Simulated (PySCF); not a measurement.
# GeH2 (SMILES [H][Ge][H]): B2PLYP/STO-3G

Aim: the vertical singlet–triplet gap of GeH2 at B2PLYP/STO-3G, from 2 runs. Input form: a Python script.

The results are computed with PySCF 2.14.0.

13 further runs of the same task are left out: 1 that didn't finish, 12 set aside as unsound or not needed.

## (1) The structure to begin with

The species is GeH2 (3 atoms), meant as a singlet with charge 0. SMILES: `[H][Ge][H]`. Geometry: a GFN2-xTB relaxation, a rough one for these elements and not checked as a minimum.

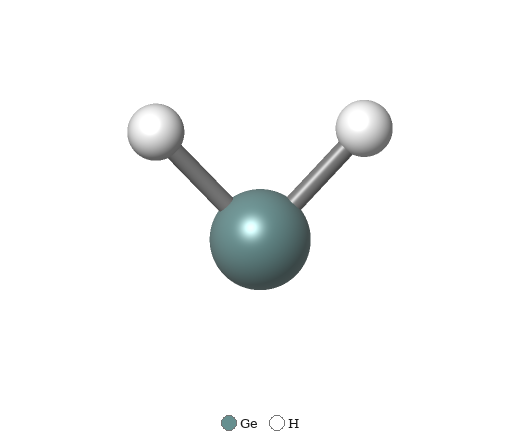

Viewed from a chosen angle; germanium teal, hydrogen white.

## (2) A single-point energy at B2PLYP/STO-3G

calc.py reads:

```python
from pyscf import gto, dft, mp

mol = gto.M(
    atom='''
Ge   0.004590  -0.009050  -0.781020
H    1.098840  -0.017820   0.398440
H   -1.103430   0.026870   0.382580
''',
    spin=0,
    max_memory=1860,
    verbose=3,
    basis='sto-3g',
    charge=0,
)

ks = dft.RKS(mol)
ks.xc = '0.53*HF + 0.47*B88, 0.73*LYP'
ks.conv_tol = 1e-10
ks.grids.level = 5
ks.kernel()
if not ks.converged:
    ks = ks.newton().run(ks.mo_coeff, ks.mo_occ)

pt = mp.MP2(ks, frozen=9).run()
e_tot = ks.e_tot + 0.27 * pt.e_corr
print('PT2 part  %.8f' % (0.27 * pt.e_corr))
print('E(%s) = %.9f' % ('B2PLYP', e_tot))
```

Started as:

```sh
$ OMP_NUM_THREADS=1 python calc.py
```

Log:

```text
converged SCF energy = -2053.78966557827
E(RMP2) = -2053.8367974356  E_corr = -0.0471318573288331
E(SCS-RMP2) = -2053.84579142127  E_corr = -0.056125842995339
PT2 part  -0.01272560
E(B2PLYP) = -2053.802391180
```

It took 1.6 s on 1 thread of Arm Neoverse V2, shared host; peak memory 0.18 GiB.

## (3) The triplet at the same level

job.py reads:

```python
from pyscf import gto, dft, mp

mol = gto.Mole()
mol.atom = '''
Ge     0.004590    -0.009050    -0.781020
H      1.098840    -0.017820     0.398440
H     -1.103430     0.026870     0.382580
'''
mol.verbose = 3
mol.basis = 'sto-3g'
mol.max_memory = 1860
mol.spin = 2
mol.build()

mf = dft.UKS(mol)
mf.xc = '0.53*HF + 0.47*B88, 0.73*LYP'
mf.conv_tol = 1e-10
mf.grids.level = 5
mf.kernel()
if not mf.converged:
    mf = mf.newton().run(mf.mo_coeff, mf.mo_occ)

pt = mp.MP2(mf, frozen=9).run()
etot = mf.e_tot + 0.27 * pt.e_corr
print('PT2 part  %.8f' % (0.27 * pt.e_corr))
print(f'total energy: {etot:.8f} hartree')
```

Started as:

```sh
$ OMP_NUM_THREADS=1 python job.py
```

Log:

```text
WARN: HOMO -0.297970983480614 >= LUMO -0.439066174393511

converged SCF energy = -2053.73443067085  <S^2> = 2.0010193  2S+1 = 3.0006795
E(UMP2) = -2053.77345396315  E_corr = -0.0390232922956999
E(SCS-UMP2) = -2053.77989756923  E_corr = -0.0454668983763017
PT2 part  -0.01053629
total energy: -2053.74496696 hartree
```

Wall time 3.3 s (1 thread of Arm Neoverse V2, shared host); peak memory 0.19 GiB.

## (4) Outcome

Level: B2PLYP/STO-3G, 9 core orbitals frozen.

| quantity | value |
| --- | --- |
| singlet: total energy | -2053.80239 Eh |
| singlet: dipole moment (SCF part) | 0.19 D |
| singlet: HOMO energy (SCF part's orbitals) | -4.96 eV |
| singlet: LUMO energy (SCF part's orbitals) | 1.94 eV |
| singlet: HOMO–LUMO gap (SCF part's orbitals) | 6.91 eV |
| triplet: total energy | -2053.74497 Eh |
| triplet: dipole moment (SCF part) | 1.11 D |
| triplet: HOMO energy (SCF part's orbitals) (highest over α and β) | -3.60 eV |
| triplet: LUMO energy (SCF part's orbitals) (lowest over α and β) | 0.30 eV |
| triplet: ⟨S²⟩ | 2.001 |
| vertical energy of the triplet above the singlet | 1.563 eV |

What this shows: At this shape the triplet lies 1.56 eV (151 kJ/mol) above the singlet. In a minimal basis such a difference can be off by several eV, whatever the method. Mulliken charges (singlet) run from -0.17 on H2 to +0.33 on Ge1; they depend strongly on the basis. Mulliken charges (triplet) run from -0.10 on H2 to +0.19 on Ge1; they depend strongly on the basis.
